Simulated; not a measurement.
# Neighbours in Mn, shell by shell

Mn, tetragonal, space group I4/mmm (No. 139), with a = 2.465 Å and c = 3.450 Å. The picture shows the structure after relaxing cell and atoms with PBEsol.

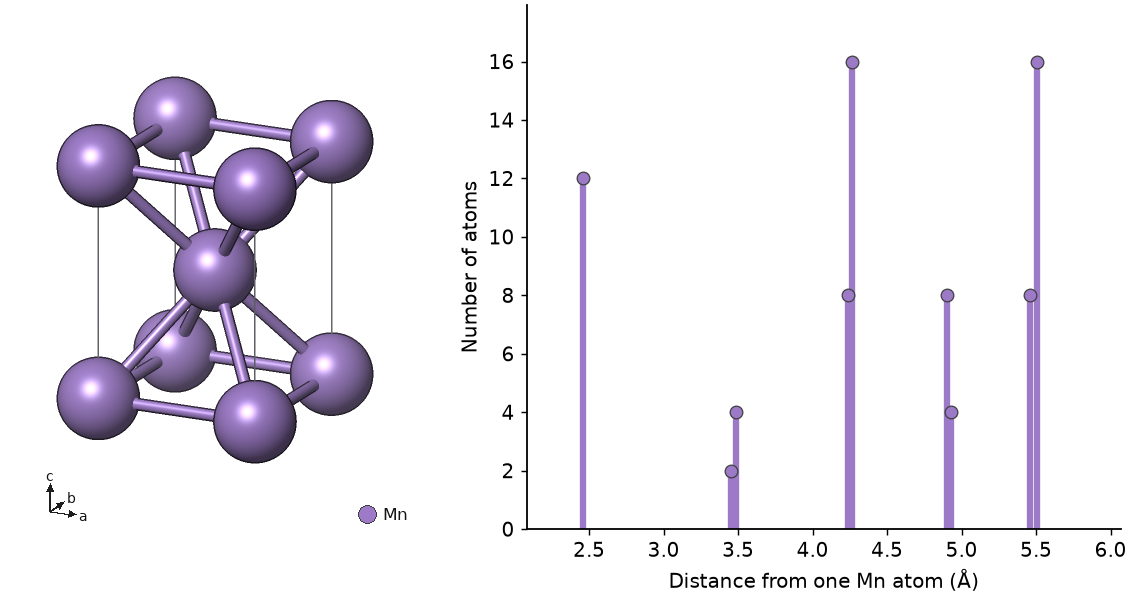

Counting outward from one Mn, the atoms come in shells: 12 Mn at 2.46 Å, 2 Mn at 3.45 Å, 4 Mn at 3.49 Å and 8 Mn at 4.24 Å. These are the distances at which a pair distribution function of the crystal peaks.

| distance (Å) | element | atoms |
| --- | --- | --- |
| 2.456 | Mn | 12 |
| 3.450 | Mn | 2 |
| 3.485 | Mn | 4 |
| 4.240 | Mn | 8 |
| 4.262 | Mn | 16 |
| 4.904 | Mn | 8 |
| 4.929 | Mn | 4 |
| 5.460 | Mn | 8 |
| 5.508 | Mn | 16 |

This arrangement was built for the calculation; it isn't taken from a measured crystal.

The run (cell relaxation, PBEsol, spin-polarised, Mn, 2 atoms, k-mesh 15×15×11, cutoff 420 eV) took 2.3 min on 2 threads of Arm Neoverse V2, shared host.
